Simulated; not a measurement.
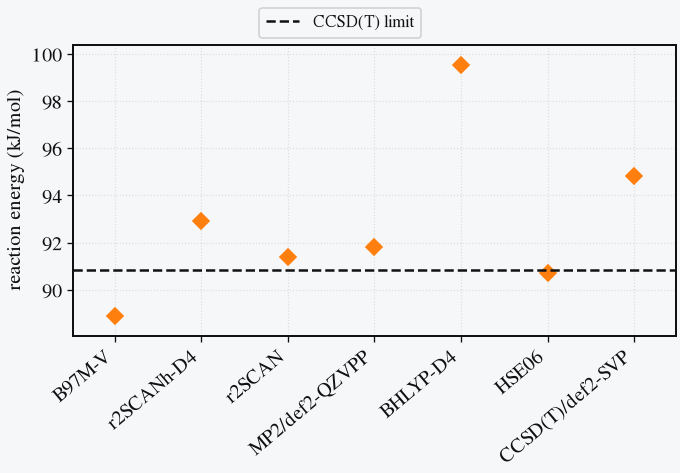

Electronic reaction energy of CH₆OSeSn (C[O][SnH2][SeH]) + SiNH₄F (N[SiH2]F) → CH₇NOSn (C[O][SnH2][NH2]) + SiH₃SeF (F[SiH2][SeH]) (SMILES in brackets) at several levels (functionals in def2-TZVPP unless a basis is named), isolated molecules at PBE0-D4 triple-zeta geometries, minima by their frequencies, no zero-point or thermal terms. The line is frozen-core CCSD(T) at the basis limit (MP2 extrapolated from triple and quadruple zeta, plus CCSD(T) less MP2 in a smaller set). No dispersion term is added to r2SCAN and HSE06. The distance of MP2/def2-QZVPP and CCSD(T)/def2-SVP to the limit includes basis error. Core potentials past Kr.

Q: What range do the values span, the line included?

A: From 88.9 kJ/mol (B97M-V) to 99.5 kJ/mol (BHLYP-D4).

Q: What do zero-point energy and temperature add?

A: Zero-point change −1.9 kJ/mol; at 298.15 K and 1 bar the CCSD(T) limit plus thermal terms gives an enthalpy of reaction of 88.7 and a free energy of 88.5 kJ/mol (harmonic PBE0-D4 modes, ideal gas).

Note: no scalar relativity up to krypton; outer-core shells are correlated without core-valence functions, which makes the correlated values less sure; spin-orbit coupling is left out, and with Sn it can shift these values; one conformer of each flexible molecule.
